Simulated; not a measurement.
Molecular dynamics of HfH$_{2}$OF$_{4}$ (part 1 of 3)

- system: HfH$_{2}$OF$_{4}$
- method: RKS PBE/def2-SVP

It belongs to a series of runs on one base structure; here: dynamics from the highest image of the converged band. Figures and captions count atoms from 1; the log counts them from 0 in places.

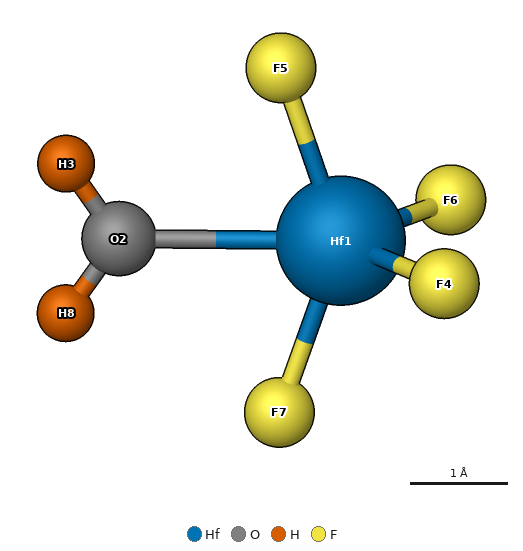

Fig. 1: The input geometry (ball-and-stick view, seen at a tilt; atoms are numbered from 1 in the order of the input). Sticks mark near contacts. Bond lengths as drawn: F–Hf 1.92 to 1.96 Å, Hf–O 2.29 Å and H–O 0.98 Å.

## Input
```yaml
crystal:
  periodic: [false, false, false]
  atoms:
    - { symbol: Hf, position_ang: [0.231546, -0.475944, -0.143675] }
    - { symbol: O, position_ang: [-0.036683, -0.301615, 2.128618] }
    - { symbol: H, position_ang: [-0.60562, 0.358265, 2.567242] }
    - { symbol: F, position_ang: [1.556524, 0.455678, -1.172593] }
    - { symbol: F, position_ang: [-1.024032, 0.979917, 0.228606] }
    - { symbol: F, position_ang: [-0.831935, -1.573774, -1.304004] }
    - { symbol: F, position_ang: [1.341332, -1.835762, 0.724893] }
    - { symbol: H, position_ang: [0.421268, -0.864465, 2.780511] }
basis:
  gaussian: { orbitals: def2-SVP }
hamiltonian:
  xc: pbe
md:
  timestep: 0.5
  n_steps: 200
  ensemble: nve
  temperature: 100.0
  initial_velocities: maxwell_boltzmann
  seed: 4742
```

Launched with:
```bash
dft run input.yaml --threads 2 --pin off --max-ram 3072MiB --backend cpu --events-out ev --progress --plain --runs-dir out
```

## What the program printed
```
Engine: dft, aarch64-unknown-linux-gnu
Functional definition: PBE
  parameter kappa = 0.804
  parameter beta = 0.06672455060314922
  exchange = pbe_x(kappa = kappa, mu = beta*pi^2/3)
  correlation = pbe_c(beta = beta)
1165 factors; their error is unknown
mean field evaluation 1: about -14231.1777 eV, gradient 8.3e1 eV
mean field evaluation 2: about -14162.0072 eV, gradient 2.2e2 eV
mean field evaluation 4: about -14241.7243 eV, gradient 1.4e1 eV
mean field evaluation 8: about -14242.0480 eV, gradient 2.6e-1 eV
mean field evaluation 16: about -14241.9571 eV, gradient 4.9e-4 eV
mean field -14241.95711561 eV, -523.3822704533 hartree, gradient 4.1e-5 eV, S^2 0.000000; 0 other end points of the search recorded, 0 dependent functions left out
the calculation of the forces begins
reference -14241.95719003 eV, -523.3822731882 hartree; 29, 29 occupied and 83, 83 virtual orbitals, 1165 factors
md step     0: t =     0.00 fs  T =   100.0 K  F+E_penalty+E_count = -14241.95711561 eV  E_kin = 0.077556 eV  conserved = -14241.87955961 eV  (27 SCF iters)
these checks for a lower state are left out or cut short: starts, cluster_reference, orbital_swaps, neighbouring_geometries, increment
1165 factors; their error is unknown
mean field -14241.95612944 eV, -523.3822342122 hartree, gradient 6.2e-6 eV, S^2 0.000000; 0 other end points of the search recorded, 0 dependent functions left out
the calculation of the forces begins
reference -14241.95620385 eV, -523.3822369470 hartree; 29, 29 occupied and 83, 83 virtual orbitals, 1165 factors
md step     1: t =     0.50 fs  T =    98.8 K  F+E_penalty+E_count = -14241.95612944 eV  E_kin = 0.076597 eV  conserved = -14241.87953199 eV  (31 SCF iters)
[... from here on the SCF iterations and repeated set-up lines of each step are left out, up to the last step ...]
md step     2: t =     1.00 fs  T =    95.5 K  F+E_penalty+E_count = -14241.95356018 eV  E_kin = 0.074092 eV  conserved = -14241.87946787 eV  (31 SCF iters)
md step     3: t =     1.50 fs  T =    91.5 K  F+E_penalty+E_count = -14241.95039953 eV  E_kin = 0.071002 eV  conserved = -14241.87939714 eV  (31 SCF iters)
md step     4: t =     2.00 fs  T =    88.2 K  F+E_penalty+E_count = -14241.94775388 eV  E_kin = 0.068405 eV  conserved = -14241.87934839 eV  (31 SCF iters)
md step     5: t =     2.50 fs  T =    86.5 K  F+E_penalty+E_count = -14241.94638815 eV  E_kin = 0.067048 eV  conserved = -14241.87934010 eV  (31 SCF iters)
md step     6: t =     3.00 fs  T =    86.5 K  F+E_penalty+E_count = -14241.94643264 eV  E_kin = 0.067058 eV  conserved = -14241.87937498 eV  (31 SCF iters)
md step     7: t =     3.50 fs  T =    87.5 K  F+E_penalty+E_count = -14241.94733958 eV  E_kin = 0.067900 eV  conserved = -14241.87943950 eV  (31 SCF iters)
md step     8: t =     4.00 fs  T =    88.4 K  F+E_penalty+E_count = -14241.94810013 eV  E_kin = 0.068593 eV  conserved = -14241.87950741 eV  (31 SCF iters)
md step     9: t =     4.50 fs  T =    87.8 K  F+E_penalty+E_count = -14241.94766180 eV  E_kin = 0.068114 eV  conserved = -14241.87954776 eV  (30 SCF iters)
md step    10: t =     5.00 fs  T =    84.9 K  F+E_penalty+E_count = -14241.94540969 eV  E_kin = 0.065871 eV  conserved = -14241.87953831 eV  (31 SCF iters)
md step    11: t =     5.50 fs  T =    80.0 K  F+E_penalty+E_count = -14241.94150534 eV  E_kin = 0.062027 eV  conserved = -14241.87947855 eV  (31 SCF iters)
md step    12: t =     6.00 fs  T =    74.1 K  F+E_penalty+E_count = -14241.93688264 eV  E_kin = 0.057488 eV  conserved = -14241.87939511 eV  (31 SCF iters)
md step    13: t =     6.50 fs  T =    69.0 K  F+E_penalty+E_count = -14241.93283055 eV  E_kin = 0.053500 eV  conserved = -14241.87933093 eV  (31 SCF iters)
md step    14: t =     7.00 fs  T =    65.8 K  F+E_penalty+E_count = -14241.93033528 eV  E_kin = 0.051014 eV  conserved = -14241.87932084 eV  (31 SCF iters)
md step    15: t =     7.50 fs  T =    64.7 K  F+E_penalty+E_count = -14241.92955199 eV  E_kin = 0.050183 eV  conserved = -14241.87936939 eV  (31 SCF iters)
md step    16: t =     8.00 fs  T =    64.8 K  F+E_penalty+E_count = -14241.92973644 eV  E_kin = 0.050289 eV  conserved = -14241.87944791 eV  (31 SCF iters)
md step    17: t =     8.50 fs  T =    64.7 K  F+E_penalty+E_count = -14241.92967687 eV  E_kin = 0.050163 eV  conserved = -14241.87951371 eV  (49 SCF iters)
md step    18: t =     9.00 fs  T =    62.9 K  F+E_penalty+E_count = -14241.92834530 eV  E_kin = 0.048810 eV  conserved = -14241.87953513 eV  (31 SCF iters)
md step    19: t =     9.50 fs  T =    59.2 K  F+E_penalty+E_count = -14241.92539060 eV  E_kin = 0.045885 eV  conserved = -14241.87950575 eV  (31 SCF iters)
md step    20: t =    10.00 fs  T =    53.9 K  F+E_penalty+E_count = -14241.92125086 eV  E_kin = 0.041808 eV  conserved = -14241.87944240 eV  (32 SCF iters)
md step    21: t =    10.50 fs  T =    48.4 K  F+E_penalty+E_count = -14241.91690160 eV  E_kin = 0.037528 eV  conserved = -14241.87937375 eV  (32 SCF iters)
md step    22: t =    11.00 fs  T =    43.9 K  F+E_penalty+E_count = -14241.91341084 eV  E_kin = 0.034083 eV  conserved = -14241.87932748 eV  (32 SCF iters)
md step    23: t =    11.50 fs  T =    41.5 K  F+E_penalty+E_count = -14241.91150206 eV  E_kin = 0.032181 eV  conserved = -14241.87932101 eV  (32 SCF iters)
md step    24: t =    12.00 fs  T =    41.2 K  F+E_penalty+E_count = -14241.91127658 eV  E_kin = 0.031920 eV  conserved = -14241.87935667 eV  (32 SCF iters)
md step    25: t =    12.50 fs  T =    42.2 K  F+E_penalty+E_count = -14241.91217725 eV  E_kin = 0.032756 eV  conserved = -14241.87942088 eV  (32 SCF iters)
md step    26: t =    13.00 fs  T =    43.5 K  F+E_penalty+E_count = -14241.91320644 eV  E_kin = 0.033719 eV  conserved = -14241.87948754 eV  (32 SCF iters)
md step    27: t =    13.50 fs  T =    43.6 K  F+E_penalty+E_count = -14241.91333958 eV  E_kin = 0.033813 eV  conserved = -14241.87952636 eV  (32 SCF iters)
md step    28: t =    14.00 fs  T =    41.9 K  F+E_penalty+E_count = -14241.91199603 eV  E_kin = 0.032480 eV  conserved = -14241.87951599 eV  (32 SCF iters)
md step    29: t =    14.50 fs  T =    38.6 K  F+E_penalty+E_count = -14241.90936199 eV  E_kin = 0.029905 eV  conserved = -14241.87945699 eV  (32 SCF iters)
md step    30: t =    15.00 fs  T =    34.8 K  F+E_penalty+E_count = -14241.90636875 eV  E_kin = 0.026992 eV  conserved = -14241.87937644 eV  (32 SCF iters)
md step    31: t =    15.50 fs  T =    32.2 K  F+E_penalty+E_count = -14241.90426744 eV  E_kin = 0.024951 eV  conserved = -14241.87931656 eV  (32 SCF iters)
md step    32: t =    16.00 fs  T =    31.8 K  F+E_penalty+E_count = -14241.90398228 eV  E_kin = 0.024672 eV  conserved = -14241.87931044 eV  (32 SCF iters)
md step    33: t =    16.50 fs  T =    33.8 K  F+E_penalty+E_count = -14241.90560807 eV  E_kin = 0.026247 eV  conserved = -14241.87936109 eV  (32 SCF iters)
md step    34: t =    17.00 fs  T =    37.3 K  F+E_penalty+E_count = -14241.90836389 eV  E_kin = 0.028924 eV  conserved = -14241.87943997 eV  (32 SCF iters)
md step    35: t =    17.50 fs  T =    40.6 K  F+E_penalty+E_count = -14241.91102494 eV  E_kin = 0.031519 eV  conserved = -14241.87950589 eV  (31 SCF iters)
md step    36: t =    18.00 fs  T =    42.6 K  F+E_penalty+E_count = -14241.91255370 eV  E_kin = 0.033025 eV  conserved = -14241.87952869 eV  (31 SCF iters)
md step    37: t =    18.50 fs  T =    42.6 K  F+E_penalty+E_count = -14241.91257177 eV  E_kin = 0.033069 eV  conserved = -14241.87950245 eV  (31 SCF iters)
md step    38: t =    19.00 fs  T =    41.3 K  F+E_penalty+E_count = -14241.91146553 eV  E_kin = 0.032022 eV  conserved = -14241.87944315 eV  (31 SCF iters)
md step    39: t =    19.50 fs  T =    39.7 K  F+E_penalty+E_count = -14241.91014530 eV  E_kin = 0.030767 eV  conserved = -14241.87937836 eV  (31 SCF iters)
md step    40: t =    20.00 fs  T =    39.0 K  F+E_penalty+E_count = -14241.90961744 eV  E_kin = 0.030283 eV  conserved = -14241.87933490 eV  (31 SCF iters)
md step    41: t =    20.50 fs  T =    40.3 K  F+E_penalty+E_count = -14241.91056034 eV  E_kin = 0.031230 eV  conserved = -14241.87932994 eV  (31 SCF iters)
md step    42: t =    21.00 fs  T =    43.4 K  F+E_penalty+E_count = -14241.91305086 eV  E_kin = 0.033685 eV  conserved = -14241.87936601 eV  (31 SCF iters)
md step    43: t =    21.50 fs  T =    47.8 K  F+E_penalty+E_count = -14241.91652454 eV  E_kin = 0.037095 eV  conserved = -14241.87942993 eV  (30 SCF iters)
md step    44: t =    22.00 fs  T =    52.2 K  F+E_penalty+E_count = -14241.91998620 eV  E_kin = 0.040490 eV  conserved = -14241.87949612 eV  (30 SCF iters)
md step    45: t =    22.50 fs  T =    55.3 K  F+E_penalty+E_count = -14241.92241420 eV  E_kin = 0.042879 eV  conserved = -14241.87953500 eV  (31 SCF iters)
md step    46: t =    23.00 fs  T =    56.3 K  F+E_penalty+E_count = -14241.92321992 eV  E_kin = 0.043694 eV  conserved = -14241.87952600 eV  (31 SCF iters)
md step    47: t =    23.50 fs  T =    55.6 K  F+E_penalty+E_count = -14241.92255877 eV  E_kin = 0.043089 eV  conserved = -14241.87947018 eV  (31 SCF iters)
md step    48: t =    24.00 fs  T =    54.0 K  F+E_penalty+E_count = -14241.92130224 eV  E_kin = 0.041908 eV  conserved = -14241.87939428 eV  (31 SCF iters)
md step    49: t =    24.50 fs  T =    53.2 K  F+E_penalty+E_count = -14241.92062131 eV  E_kin = 0.041282 eV  conserved = -14241.87933882 eV  (50 SCF iters)
md step    50: t =    25.00 fs  T =    54.2 K  F+E_penalty+E_count = -14241.92136728 eV  E_kin = 0.042032 eV  conserved = -14241.87933479 eV  (31 SCF iters)
md step    51: t =    25.50 fs  T =    57.0 K  F+E_penalty+E_count = -14241.92360225 eV  E_kin = 0.044218 eV  conserved = -14241.87938419 eV  (30 SCF iters)
md step    52: t =    26.00 fs  T =    60.7 K  F+E_penalty+E_count = -14241.92656828 eV  E_kin = 0.047109 eV  conserved = -14241.87945948 eV  (30 SCF iters)
md step    53: t =    26.50 fs  T =    63.9 K  F+E_penalty+E_count = -14241.92910417 eV  E_kin = 0.049582 eV  conserved = -14241.87952175 eV  (31 SCF iters)
md step    54: t =    27.00 fs  T =    65.4 K  F+E_penalty+E_count = -14241.93024190 eV  E_kin = 0.050699 eV  conserved = -14241.87954257 eV  (31 SCF iters)
md step    55: t =    27.50 fs  T =    64.6 K  F+E_penalty+E_count = -14241.92964903 eV  E_kin = 0.050133 eV  conserved = -14241.87951634 eV  (31 SCF iters)
md step    56: t =    28.00 fs  T =    62.2 K  F+E_penalty+E_count = -14241.92772574 eV  E_kin = 0.048267 eV  conserved = -14241.87945842 eV  (31 SCF iters)
md step    57: t =    28.50 fs  T =    59.3 K  F+E_penalty+E_count = -14241.92537362 eV  E_kin = 0.045979 eV  conserved = -14241.87939512 eV  (31 SCF iters)
md step    58: t =    29.00 fs  T =    57.0 K  F+E_penalty+E_count = -14241.92358506 eV  E_kin = 0.044233 eV  conserved = -14241.87935239 eV  (31 SCF iters)
md step    59: t =    29.50 fs  T =    56.3 K  F+E_penalty+E_count = -14241.92303270 eV  E_kin = 0.043686 eV  conserved = -14241.87934698 eV  (31 SCF iters)
md step    60: t =    30.00 fs  T =    57.3 K  F+E_penalty+E_count = -14241.92380298 eV  E_kin = 0.044422 eV  conserved = -14241.87938125 eV  (31 SCF iters)
md step    61: t =    30.50 fs  T =    59.2 K  F+E_penalty+E_count = -14241.92535906 eV  E_kin = 0.045917 eV  conserved = -14241.87944207 eV  (31 SCF iters)
md step    62: t =    31.00 fs  T =    60.9 K  F+E_penalty+E_count = -14241.92675096 eV  E_kin = 0.047247 eV  conserved = -14241.87950414 eV  (31 SCF iters)
md step    63: t =    31.50 fs  T =    61.2 K  F+E_penalty+E_count = -14241.92701522 eV  E_kin = 0.047477 eV  conserved = -14241.87953868 eV  (31 SCF iters)
md step    64: t =    32.00 fs  T =    59.4 K  F+E_penalty+E_count = -14241.92562172 eV  E_kin = 0.046095 eV  conserved = -14241.87952648 eV  (30 SCF iters)
md step    65: t =    32.50 fs  T =    55.8 K  F+E_penalty+E_count = -14241.92276460 eV  E_kin = 0.043295 eV  conserved = -14241.87946996 eV  (31 SCF iters)
md step    66: t =    33.00 fs  T =    51.5 K  F+E_penalty+E_count = -14241.91931632 eV  E_kin = 0.039920 eV  conserved = -14241.87939596 eV  (30 SCF iters)
md step    67: t =    33.50 fs  T =    47.8 K  F+E_penalty+E_count = -14241.91641228 eV  E_kin = 0.037069 eV  conserved = -14241.87934299 eV  (31 SCF iters)
md step    68: t =    34.00 fs  T =    45.8 K  F+E_penalty+E_count = -14241.91486245 eV  E_kin = 0.035523 eV  conserved = -14241.87933908 eV  (31 SCF iters)
md step    69: t =    34.50 fs  T =    45.6 K  F+E_penalty+E_count = -14241.91472726 eV  E_kin = 0.035343 eV  conserved = -14241.87938437 eV  (30 SCF iters)
md step    70: t =    35.00 fs  T =    46.2 K  F+E_penalty+E_count = -14241.91531413 eV  E_kin = 0.035862 eV  conserved = -14241.87945212 eV  (31 SCF iters)
md step    71: t =    35.50 fs  T =    46.5 K  F+E_penalty+E_count = -14241.91558046 eV  E_kin = 0.036074 eV  conserved = -14241.87950658 eV  (31 SCF iters)
md step    72: t =    36.00 fs  T =    45.3 K  F+E_penalty+E_count = -14241.91468294 eV  E_kin = 0.035161 eV  conserved = -14241.87952240 eV  (31 SCF iters)
md step    73: t =    36.50 fs  T =    42.4 K  F+E_penalty+E_count = -14241.91237266 eV  E_kin = 0.032878 eV  conserved = -14241.87949512 eV  (31 SCF iters)
md step    74: t =    37.00 fs  T =    38.2 K  F+E_penalty+E_count = -14241.90907185 eV  E_kin = 0.029633 eV  conserved = -14241.87943930 eV  (31 SCF iters)
md step    75: t =    37.50 fs  T =    33.9 K  F+E_penalty+E_count = -14241.90565262 eV  E_kin = 0.026273 eV  conserved = -14241.87937949 eV  (31 SCF iters)
md step    76: t =    38.00 fs  T =    30.6 K  F+E_penalty+E_count = -14241.90305328 eV  E_kin = 0.023713 eV  conserved = -14241.87933989 eV  (30 SCF iters)
md step    77: t =    38.50 fs  T =    29.1 K  F+E_penalty+E_count = -14241.90189604 eV  E_kin = 0.022560 eV  conserved = -14241.87933600 eV  (30 SCF iters)
md step    78: t =    39.00 fs  T =    29.5 K  F+E_penalty+E_count = -14241.90224150 eV  E_kin = 0.022872 eV  conserved = -14241.87936960 eV  (32 SCF iters)
md step    79: t =    39.50 fs  T =    31.1 K  F+E_penalty+E_count = -14241.90356225 eV  E_kin = 0.024135 eV  conserved = -14241.87942758 eV  (32 SCF iters)
md step    80: t =    40.00 fs  T =    32.8 K  F+E_penalty+E_count = -14241.90495245 eV  E_kin = 0.025467 eV  conserved = -14241.87948558 eV  (32 SCF iters)
md step    81: t =    40.50 fs  T =    33.5 K  F+E_penalty+E_count = -14241.90551220 eV  E_kin = 0.025995 eV  conserved = -14241.87951678 eV  (31 SCF iters)
md step    82: t =    41.00 fs  T =    32.6 K  F+E_penalty+E_count = -14241.90476361 eV  E_kin = 0.025259 eV  conserved = -14241.87950444 eV  (49 SCF iters)
md step    83: t =    41.50 fs  T =    30.2 K  F+E_penalty+E_count = -14241.90290353 eV  E_kin = 0.023451 eV  conserved = -14241.87945262 eV  (31 SCF iters)
md step    84: t =    42.00 fs  T =    27.5 K  F+E_penalty+E_count = -14241.90073449 eV  E_kin = 0.021347 eV  conserved = -14241.87938700 eV  (31 SCF iters)
md step    85: t =    42.50 fs  T =    25.7 K  F+E_penalty+E_count = -14241.89926711 eV  E_kin = 0.019925 eV  conserved = -14241.87934223 eV  (31 SCF iters)
md step    86: t =    43.00 fs  T =    25.6 K  F+E_penalty+E_count = -14241.89919114 eV  E_kin = 0.019849 eV  conserved = -14241.87934171 eV  (31 SCF iters)
md step    87: t =    43.50 fs  T =    27.2 K  F+E_penalty+E_count = -14241.90051773 eV  E_kin = 0.021134 eV  conserved = -14241.87938404 eV  (31 SCF iters)
md step    88: t =    44.00 fs  T =    29.9 K  F+E_penalty+E_count = -14241.90259731 eV  E_kin = 0.023152 eV  conserved = -14241.87944544 eV  (31 SCF iters)
md step    89: t =    44.50 fs  T =    32.2 K  F+E_penalty+E_count = -14241.90447905 eV  E_kin = 0.024984 eV  conserved = -14241.87949501 eV  (31 SCF iters)
md step    90: t =    45.00 fs  T =    33.4 K  F+E_penalty+E_count = -14241.90538609 eV  E_kin = 0.025875 eV  conserved = -14241.87951102 eV  (31 SCF iters)
md step    91: t =    45.50 fs  T =    33.0 K  F+E_penalty+E_count = -14241.90505725 eV  E_kin = 0.025568 eV  conserved = -14241.87948916 eV  (30 SCF iters)
md step    92: t =    46.00 fs  T =    31.4 K  F+E_penalty+E_count = -14241.90382091 eV  E_kin = 0.024379 eV  conserved = -14241.87944156 eV  (30 SCF iters)
md step    93: t =    46.50 fs  T =    29.7 K  F+E_penalty+E_count = -14241.90241091 eV  E_kin = 0.023021 eV  conserved = -14241.87938969 eV  (31 SCF iters)
md step    94: t =    47.00 fs  T =    28.7 K  F+E_penalty+E_count = -14241.90163212 eV  E_kin = 0.022277 eV  conserved = -14241.87935539 eV  (31 SCF iters)
md step    95: t =    47.50 fs  T =    29.2 K  F+E_penalty+E_count = -14241.90201698 eV  E_kin = 0.022664 eV  conserved = -14241.87935300 eV  (31 SCF iters)
md step    96: t =    48.00 fs  T =    31.2 K  F+E_penalty+E_count = -14241.90360043 eV  E_kin = 0.024216 eV  conserved = -14241.87938415 eV  (31 SCF iters)
md step    97: t =    48.50 fs  T =    34.1 K  F+E_penalty+E_count = -14241.90589615 eV  E_kin = 0.026460 eV  conserved = -14241.87943657 eV  (31 SCF iters)
md step    98: t =    49.00 fs  T =    36.9 K  F+E_penalty+E_count = -14241.90809199 eV  E_kin = 0.028604 eV  conserved = -14241.87948780 eV  (31 SCF iters)
md step    99: t =    49.50 fs  T =    38.5 K  F+E_penalty+E_count = -14241.90940227 eV  E_kin = 0.029888 eV  conserved = -14241.87951392 eV  (31 SCF iters)
md step   100: t =    50.00 fs  T =    38.6 K  F+E_penalty+E_count = -14241.90943660 eV  E_kin = 0.029935 eV  conserved = -14241.87950122 eV  (31 SCF iters)
md step   101: t =    50.50 fs  T =    37.3 K  F+E_penalty+E_count = -14241.90840612 eV  E_kin = 0.028951 eV  conserved = -14241.87945487 eV  (31 SCF iters)
md step   102: t =    51.00 fs  T =    35.6 K  F+E_penalty+E_count = -14241.90703735 eV  E_kin = 0.027639 eV  conserved = -14241.87939828 eV  (31 SCF iters)
md step   103: t =    51.50 fs  T =    34.6 K  F+E_penalty+E_count = -14241.90621031 eV  E_kin = 0.026850 eV  conserved = -14241.87936076 eV  (31 SCF iters)
md step   104: t =    52.00 fs  T =    35.0 K  F+E_penalty+E_count = -14241.90650832 eV  E_kin = 0.027147 eV  conserved = -14241.87936103 eV  (31 SCF iters)
md step   105: t =    52.50 fs  T =    36.8 K  F+E_penalty+E_count = -14241.90793080 eV  E_kin = 0.028534 eV  conserved = -14241.87939705 eV  (30 SCF iters)
md step   106: t =    53.00 fs  T =    39.3 K  F+E_penalty+E_count = -14241.90992038 eV  E_kin = 0.030471 eV  conserved = -14241.87944918 eV  (30 SCF iters)
```

Run time: the PBE/def2-SVP dynamics run behind this (8 atoms in its input) took 8.5 min of wall time on 2 threads of Arm Neoverse V2, with a peak memory of 0.21 GiB. The host was shared with other jobs. The program was a development build.
